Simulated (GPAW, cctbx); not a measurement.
# How far are the atoms of NbRu3C from free atoms?

Question: by how much does bonding change the X-ray structure factors of NbRu3C, how firmly does DFT give the change, and what does a routine refinement make of it?

The structure was built from the perovskite structure type, with a starting volume within about 10 % of a database entry's, and then relaxed; it need not be the stable form. All numbers below are calculated.

## 1. Relax the structure

The density hangs on the geometry, so cell and atoms are relaxed first, with the symmetry held. The cutoff is set higher than for the density because stress converges slowly with plane waves.

Settings: GPAW 26.7.0, PBE, 670 eV, 5×5×5 k-points, Fermi–Dirac width 0.1 eV, BFGS to 0.03 eV/Å.

```text
cell
1.0
     3.948833371    0.000000000    0.000000000
     0.000000000    3.948833371    0.000000000
     0.000000000    0.000000000    3.948833371
Nb C Ru
1 1 3
Direct
0.000000000 0.000000000 0.000000000
0.500000000 0.500000000 0.500000000
0.000000000 0.500000000 0.500000000
0.500000000 0.000000000 0.500000000
0.500000000 0.500000000 0.000000000
```

```console
$ OMP_NUM_THREADS=1 mpirun -n 4 gpaw python run.py > gpaw.log
```

```text
BFGS:    0      -47.839706        1.914337
BFGS:    1      -47.979028        1.465908
BFGS:    2      -48.189627        0.117073
BFGS:    3      -48.191195        0.008071
cell  4.0484 4.0484 4.0484  90.00 90.00 90.00
volume 66.351 A^3, largest force 0.000 eV/A, largest stress 0.10 GPa
```

After 3 steps the volume has changed by +7.8 % and the energy by -0.351 eV; the largest stress left is 0.10 GPa. It took 32 s on 4 cores of Arm Neoverse V1 (shared host), peak memory 0.82 GiB.

Relaxed structure: Pm-3m (no. 221), a = 4.0484 Å, b = 4.0484 Å, c = 4.0484 Å, α = 90.00°, β = 90.00°, γ = 90.00°.

```csv
atom,mult.,x,y,z
Ru1,3,0,1/2,1/2
Nb1,1,0,0,0
C1,1,1/2,1/2,1/2
```

## 2. The all-electron density

X-rays see the whole electron density, so the PAW density is rebuilt with its core regions. Subtracting spherical free atoms from the same code cancels the cores and leaves the deformation density Δρ, the part due to bonding.

Settings: PBE, 550 eV, 6×6×6 k-points, Fermi–Dirac width 0.1 eV; primitive cell of 5 atoms.

```console
$ OMP_NUM_THREADS=1 mpirun -n 4 gpaw python run.py > gpaw.log
```

```text
|iter:   1|       0s |  -53.265633 | +0.36 |       |
|iter:   2|       1s |  -51.855056 | -1.62 | -1.00 |
|iter:   3|       1s |  -48.245783 | -0.62 | -1.05 |
...
|iter:   9|       7s |  -48.127976c| -6.06 | -3.69 |
|iter:  10|       8s |  -48.127944c| -7.15 | -4.04c|
|iter:  11|       9s |  -48.127937c| -7.95c| -4.63c|
```

```text
grid (48, 48, 48)  electrons 179.000  moved by bonding 1.573 e
deformation density beyond 0.5 A of the nuclei: max 0.110, min -0.229 e/A^3
atom        x       y       z   Voronoi charge  moment
Ru1    0.0000  0.5000  0.5000      0.048       0.00
Ru2    0.5000  0.0000  0.5000      0.048       0.00
Ru3    0.5000  0.5000  0.0000      0.048       0.00
Nb4    0.0000  0.0000  0.0000      0.328       0.00
C 5    0.5000  0.5000  0.5000     -0.472       0.00
mean inner potential of superposed free atoms 29.918 V
total magnetic moment 0.000 muB
```

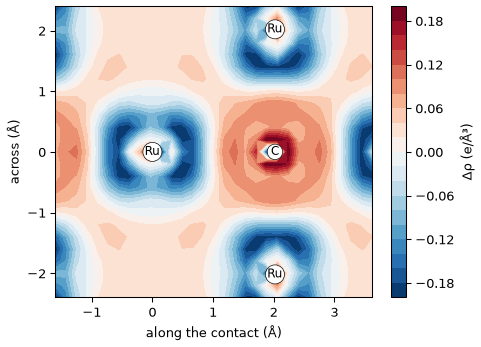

Deformation density in a plane through the shortest contact of the Ru atom at the origin; red gains electrons, blue loses them.

C gains most (-0.47 e) and Nb loses most (+0.33 e), as electronegativity suggests. Such charges fall far short of formal ones, since overlapping free atoms already put density on their neighbours. Along the shortest contact from the Ru atom at the map's origin, Ru–C at 2.02 Å, Δρ is +0.02 e/Å³ at the midpoint and highest, +0.11, 1.35 Å from Ru (points within 0.5 Å of a nucleus left out): little piles up between the atoms. At the midpoints of other shortest contacts it is +0.04 (Ru–Ru, 2.86 Å) and +0.05 (Ru–Nb, 2.86 Å) e/Å³. Point values carry grid noise of about 0.01 e/Å³. The run needed 11 iterations, 19 s.

## 3. From the density to structure factors

The Fourier components of Δρ, added to those of the free atoms, give the static X-ray structure factors; the Mott–Bethe relation turns them into the Fourier components V of the potential that fast electrons feel.

```text
static structure factors of the conventional cell: F in electrons, V (Mott-Bethe) in volts
   h  k  l      d  |F| table  |F| free   |F| DFT   change   |V| free  |V| DFT  change %
   0  1  0  4.0484     7.880     7.861     8.112    0.251     1.290    1.006    -22.0
   0  1  1  2.8627     0.973     1.012     0.985   -0.027     1.126    1.141      1.4
   1  1  1  2.3373   131.161   130.989   129.988   -1.000    13.590   13.968      2.8
   0  2  0  2.0242   130.564   130.457   129.897   -0.560    13.740   13.898      1.2
   0  2  1  1.8105     4.977     4.990     5.057    0.067     0.908    0.893     -1.7
   1  2  1  1.6528     0.339     0.348     0.594    0.246     0.500    0.454     -9.3
   0  2  2  1.4313   111.039   111.161   111.194    0.033     9.601    9.596     -0.0
   1  2  2  1.3495     3.890     3.883     3.794   -0.089     0.644    0.655      1.7
   0  3  0  1.3495     3.890     3.883     3.610   -0.273     0.644    0.678      5.3
   0  3  1  1.2802     0.250     0.271     0.203   -0.069     0.309    0.317      2.5
   1  3  1  1.2206    98.073    98.252    98.455    0.202     7.076    7.055     -0.3
   2  2  2  1.1687    99.462    99.661    99.852    0.191     7.486    7.468     -0.2
   0  3  2  1.1228     3.325     3.338     3.239   -0.099     0.493    0.502      1.7
   1  3  2  1.0820     0.296     0.291     0.236   -0.055     0.219    0.224      2.0
```

The largest X-ray change is -1.00 e on 111, 0.8 % of |F|. For electrons V goes as (Z − F)/g², so a change of F counts against Z − F, which is small at low angle and wherever the atoms' terms cancel: |V| of 010 moves by -22.0 % (1.29 to 1.01 V) against +3.2 % in |F|. The last three rows change by 0.19 e or less, against 1.00 e at the top: the effect is concentrated at low angle. The tabulated Hartree–Fock atoms differ from the free DFT atoms by up to 0.20 e, so the choice of reference atom matters too.

## 4. Which functional?

The same geometry is run with other functionals, to see whether the bonding signal is larger than the spread between approximations. Free atoms are LDA for LDA and PBE otherwise; meta-GGAs and hybrids keep PBE cores. Any other changed setting is in the row's label.

| run | ΔF 111 (e) | ΔF 020 (e) | ΔF 030 (e) | q(C) (e) | moved (e) | time |
| --- | --- | --- | --- | --- | --- | --- |
| PBE | -1.000 | -0.560 | -0.273 | -0.472 | 1.573 | 19 s |
| LDA | -0.984 | -0.554 | -0.259 | -0.463 | 1.529 | 18 s |
| SCAN | -1.047 | -0.612 | -0.294 | -0.469 | 1.690 | 44 s |

At the base's settings ΔF(111) spans -1.047 to -0.984 e, a spread of 6 % of the PBE value; over the three listed reflections the spread is at most 13 %, so sign and size hold across the functionals. Times are from shared hosts.

## 5. Refining ordinary atoms against data with bonding

Routine crystallography fits spherical atoms. To see the bias, intensities are simulated from tabulated atoms plus the DFT change ΔF, so that bonding alone can misfit (2204 reflections of the full sphere, merged to the counts below, to 0.5 Å, 1 % proportional noise plus counting noise, assumed isotropic U as listed, Δρ smeared by the mean U) and refined with cctbx over different ranges.

```csv
range,data,R1,GooF,U Ru1 (true 0.0064),U Nb1 (true 0.0066),U C1 (true 0.0115),largest shift (Å),"Δρ max, min (e/Å³)"
all data,82,0.0038,1.19,0.0064,0.0066,0.0119,0.0000,"0.46, -0.33"
"low resolution, d > 0.84",23,0.0045,1.73,0.0062,0.0065,0.0134,0.0000,"0.17, -0.20"
"high order, d < 0.75",50,0.0026,0.82,0.0064,0.0066,0.0119,0.0000,"0.16, -0.12"
"occupancies free, d > 0.7",36,0.0041,1.53,0.0063,0.0065,0.0126,0.0000,"0.36, -0.28"
```

With all data GooF is 1.19, diluted by the many high-angle data; the misfit shows at low resolution; the top residual peak lies 0.00 Å from C and 2.02 Å from Ru, on the atom. No U is off by more than 3 s.u. at low resolution. Symmetry fixes every coordinate, so the shifts are zero by construction. With Ru1 held at 1 and the scale free, the other occupancies refine to Nb1 1.000(0.002) and C1 1.018(0.022), within three s.u. of full.

## 6. Answer

Bonding moves 1.57 e in the primitive cell of NbRu3C and changes the structure factors of the conventional cell in the table above by at most 1.00 e (111, 0.8 %), and among reflections above 2 % of the strongest by up to 7.0 % (030). The shortest bond, Ru–C, has Δρ = +0.02 e/Å³ at its midpoint. At the base's settings ΔF(111) spans -1.047 to -0.984 e, a spread of 6 % of the PBE value; over the three listed reflections the spread is at most 13 %, so sign and size hold across the functionals. With all data GooF is 1.19, diluted by the many high-angle data. Limits: static density, frozen cores, no spin–orbit coupling.

[Outputs are excerpts: Python notices, other lines and further rows are left out; steps that failed or that the build refused (PBEsol, TPSS) are not shown.]

[Logs are printed without paths, hosts, clocks, repeated set-up lines and the standing remarks that a program may print on its own settings, such as how far it seeks lower states.]
